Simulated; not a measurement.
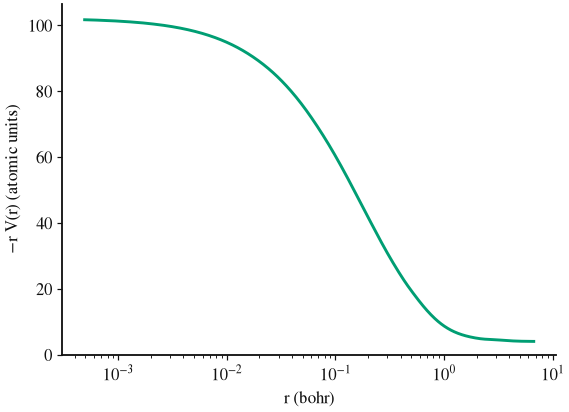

System: No⁴⁺ (Z = 102, 98 electrons), configuration [Rn] 5f12 (high spin). Theory: scalar-relativistic Kohn-Sham, PBE, spin-polarised, spherical densities, point nucleus (computed with the in-house radial solver).

The plot shows the screened charge −r V(r) of the Kohn-Sham potential of spin up.

Read the plot.

Answer. Close to the nucleus it reaches 102, near the nuclear charge 102. It falls through 53, midway between the nuclear and the ionic charge, at r = 0.13 bohr, and stands at 4.01 at the end of the plot (r = 6.7 bohr); the net charge is +4. The exact potential would level off one unit above the net charge.

Cost: the run behind this needed 0.54 s of wall time on one thread of Arm Neoverse N1. The host was shared, so the time is rough.
